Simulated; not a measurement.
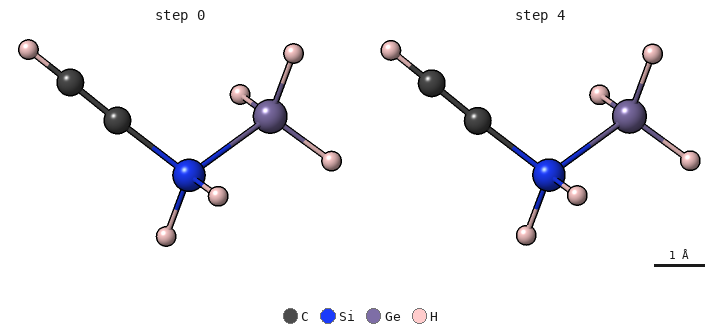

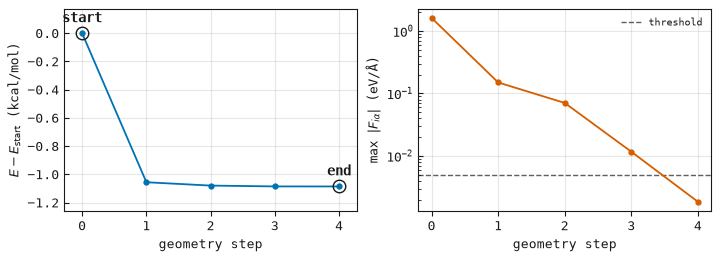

First and last geometry of a relaxation of C₂H₆GeSi, with the history of the run. The picture is a ball-and-stick view, seen at a tilt.

The start comes from PBE-D4/def2-SVP.

The calculation used RKS PBE0-D4/def2-TZVP.

The input:
```yaml
crystal:
  periodic: [false, false, false]
  atoms:
    - {symbol: C, position_ang: [2.735264, -0.346624, 0.318916]}
    - {symbol: C, position_ang: [1.672766, 0.159729, -0.035550]}
    - {symbol: Si, position_ang: [0.053922, 0.859295, -0.550773]}
    - {symbol: Ge, position_ang: [-1.697925, -0.545882, 0.281809]}
    - {symbol: H, position_ang: [3.680711, -0.774672, 0.627058]}
    - {symbol: H, position_ang: [-0.087279, 2.251265, 0.002729]}
    - {symbol: H, position_ang: [-0.001133, 0.930606, -2.052757]}
    - {symbol: H, position_ang: [-1.550348, -1.982179, -0.283619]}
    - {symbol: H, position_ang: [-1.636502, -0.612810, 1.829895]}
    - {symbol: H, position_ang: [-3.086376, 0.010072, -0.134706]}
basis:
  gaussian: {orbitals: def2-TZVP}
hamiltonian: {xc: pbe0, dispersion: d4}
relax: {f_tol: 0.005, max_steps: 150}
```

Launched with:
```bash
dft run in.yaml --threads 4 --pin off --events-out ev --progress --plain --max-ram 10444MiB
```

Q: Did the run converge, and what did it change?

A: It converged. The atom that moves furthest after the best rigid fit is H5 (0.053 Å). By element the largest moves are H 0.053 Å, C 0.034 Å, Ge 0.015 Å, Si 0.007 Å. Some distances before and after: C1–C2 1.229 → 1.206 Å, Si3–H6 1.505 → 1.485 Å, C1–H5 1.083 → 1.066 Å, Si3–Ge4 2.395 → 2.380 Å. The energy falls by 1.09 kcal/mol in 4 geometry steps. Largest force component: 1.6 eV/Å at the start, 0.0018 eV/Å at the end.

Cost: a run of the PBE0-D4/def2-TZVP relaxation behind this (10 atoms in its input) took 28 s on 4 threads of Arm Neoverse N1. The host was shared, and the program was a development build.
